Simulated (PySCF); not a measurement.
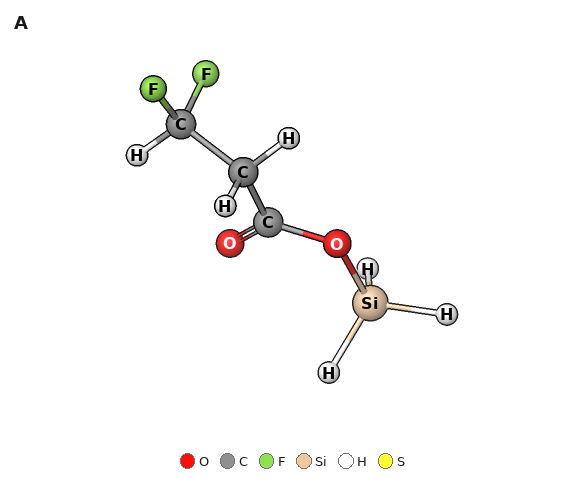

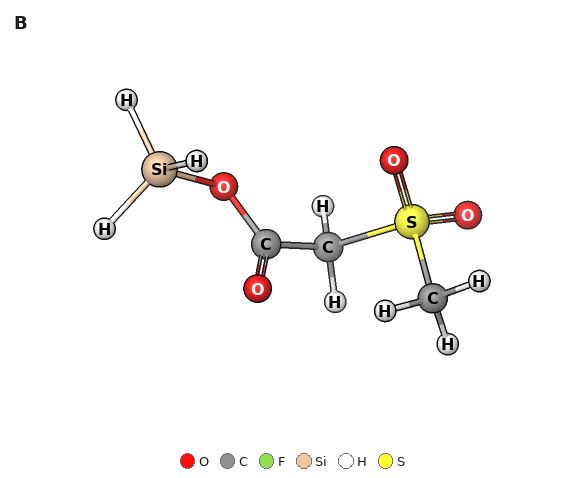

Two related species, optimised with PBE0-D3(BJ)/def2-SVP; properties computed with PySCF 2.14.0. Both: charge 0, singlet.

Identify both.

A is C3H6F2O2Si (O=C(CC(F)F)O[SiH3]), B is C3H8O4SSi (CS(=O)(=O)CC(=O)O[SiH3]).

Compare them. With CAM-B3LYP/def2-SVPD: dipole moment (D), HOMO–LUMO gap (eV), HOMO energy (Kohn–Sham orbital) (eV), lowest vertical singlet excitation (eV), mean static polarisability (bohr³). With CAM-B3LYP/pcSseg-1: shielding of Si (ppm). With PBE0/pcSseg-1: Hirshfeld charge of Si (e), IAO charge of Si (e). With PBE0-D3(BJ)/def2-SVP: mean Si–H length (Å), mean Si–O length (Å).

| quantity | A | B |
| --- | --- | --- |
| dipole moment (D) | 2.64 | 3.39 |
| HOMO–LUMO gap (eV) | 10.85 | 10.08 |
| HOMO energy (Kohn–Sham orbital) (eV) | −10.28 | −10.08 |
| lowest vertical singlet excitation (eV) | 5.92 | 5.66 |
| mean static polarisability (bohr³) | 70.1 | 94.5 |
| shielding of Si (ppm) | 377.1 | 374.4 |
| Hirshfeld charge of Si (e) | 0.39 | 0.40 |
| IAO charge of Si (e) | 0.82 | 0.82 |
| mean Si–H length (Å) | 1.486 | 1.485 |
| mean Si–O length (Å) | 1.726 | 1.727 |

Each is one conformer, and no frequency run is at hand to confirm it as a minimum.

Wall times with 14 to 17 atoms in the input: PBE0/pcSseg-1 NMR shielding (2 runs), 69 s to 1.8 min each; CAM-B3LYP/pcSseg-1 NMR shielding (2 runs), 72 s to 2.1 min each; PBE0-D3(BJ)/def2-SVP geometry optimisation (2 runs), 2.8 to 8.1 min each; TDDFT CAM-B3LYP/def2-SVPD (2 runs), 11 to 27 min each. They ran on one thread of Intel Xeon at 2.5 GHz. This isn't a like-for-like benchmark. The hosts were shared with other jobs.
